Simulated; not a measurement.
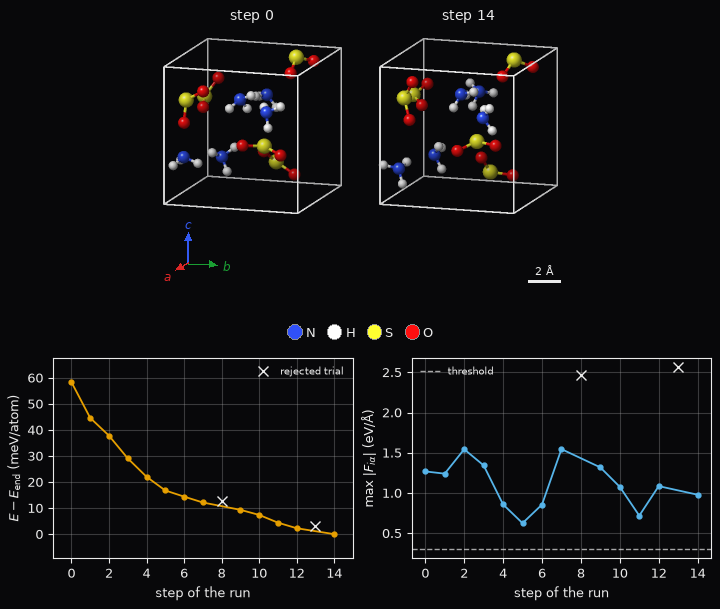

First and last geometry of a relaxation of an amorphous cell of composition H3SNO2, with the history of the run. A ball-and-stick model of the cell of the calculation, seen slightly off an axis.

The cell holds 5 NH3 + 5 SO2. The run prepares the start of a later molecular dynamics calculation, from a guessed geometry.

Computed with DFT PBE-D3(BJ), scalar-relativistic, plane waves, PAW. Settings: plane-wave cutoff 420 eV; k-point mesh 1 × 1 × 1; occupations fermi dirac; smearing width 0.05 eV; no spin polarisation; atoms relaxed in a fixed cell; force threshold 0.3 eV/Å; at most 15 steps.

> Did the run converge, and what did it change?

The relaxation stopped without meeting its thresholds, so the last structure isn't shown to be converged. It used up its limit of 15 steps. Over 12 accepted moves (14 points after the start) the energy falls by 58.4 meV per atom. The largest force component goes from 1.3 to 0.98 eV/Å. The line search rejected the trial steps at points 8, 13 of the run, counted from 0. The atom that moves furthest is an H atom (1.52 Å roughly along [1 −2 −3]). By element the largest moves are H 1.52 Å, O 0.77 Å, N 0.77 Å, S 0.69 Å. The lattice vectors keep their values. Near-neighbour distances that change, for instance: O–S 1.477 → 1.454 Å, H–N 1.017 → 1.025 Å. Bond angles that change, for instance: H–N–H 106.3° → 116.0°, H–N–H 106.3° → 115.1°, O–S–O 119.8° → 115.3°.

| step | E − E(0), meV/atom | largest force component, eV/Å | note |
| --- | --- | --- | --- |
| 0 | 0.00 | 1.2683 |  |
| 1 | -13.74 | 1.2405 |  |
| 2 | -20.56 | 1.5439 |  |
| 3 | -29.27 | 1.3436 |  |
| 4 | -36.33 | 0.8583 |  |
| 5 | -41.60 | 0.6254 |  |
| 6 | -43.95 | 0.8562 |  |
| 7 | -46.21 | 1.5456 |  |
| 8 | -45.80 | 2.4619 | rejected |
| 9 | -49.02 | 1.3182 |  |
| 10 | -50.98 | 1.0764 |  |
| 11 | -53.94 | 0.7188 |  |
| 12 | -56.09 | 1.0858 |  |
| 13 | -55.31 | 2.5677 | rejected |
| 14 | -58.35 | 0.9788 |  |

Limits of the set-up: the program's low-accuracy preset was used.

Time and hardware: the PBE-D3(BJ) relaxation behind this (35 atoms in its input) lasted 84 s of wall time on one thread of Arm Neoverse V2, with a peak memory of 0.61 GiB. The command was `dft run input.yaml --threads 1 --pin off --max-ram 3072MiB --backend cpu --events-out ev --progress --plain --runs-dir out`. The host was shared with other jobs. The program was a development build.
